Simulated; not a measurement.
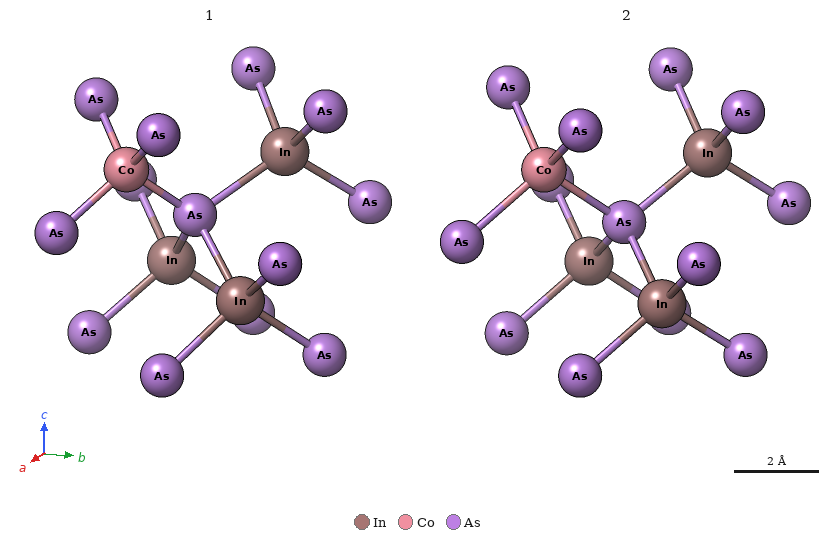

Two geometries of a defect cell of composition In₃₁CoAs₃₂ (cell charge −1), drawn at one scale. One is the start of a relaxation, the other its converged end. The picture is a ball-and-stick view of the atoms within 5.0 Å of the atom that moves most (axes of the cell of the calculation (origin shifted)), seen slightly off an axis.

These are results of an electronic-structure code, DFT, PBEsol, PAW, plane waves, not measurements. Settings: plane-wave cutoff 420 eV; k-point mesh 1 × 1 × 1; mesh shifted by (0.25, 0.25, 0.25); collinear spin; atoms relaxed in a fixed cell; force threshold 0.03 eV/Å; at most 80 steps.

Q: Which geometry has the lower energy?

A: Structure 1 is the relaxed one. The largest move is that of an As atom, 0.37 Å along [1 −1 1]. By element the largest moves are As 0.37 Å, In 0.17 Å, Co 0.04 Å. The lattice vectors keep their values. Near-neighbour distances that change, for instance: As–Co 2.659 → 2.290 Å, As–Co 2.631 → 2.283 Å, As–In 2.598 → 2.687 Å, As–In 2.627 → 2.695 Å. Bond angles that change, for instance: In–As–Co 110.8° → 119.0°, As–In–As 110.2° → 117.7°, In–As–In 110.1° → 102.7°. The energy falls by 1.695 eV per cell of the calculation in 5 geometry steps. The largest force component goes from 1.1 to 0.0075 eV/Å. The run took 15 s on 1 × NVIDIA GB200 with 8 threads of Arm Neoverse-V2, peak memory 2.4 GiB.

Limits of the set-up: the cell is charged, on a uniform background, and energies carry no finite-size correction.
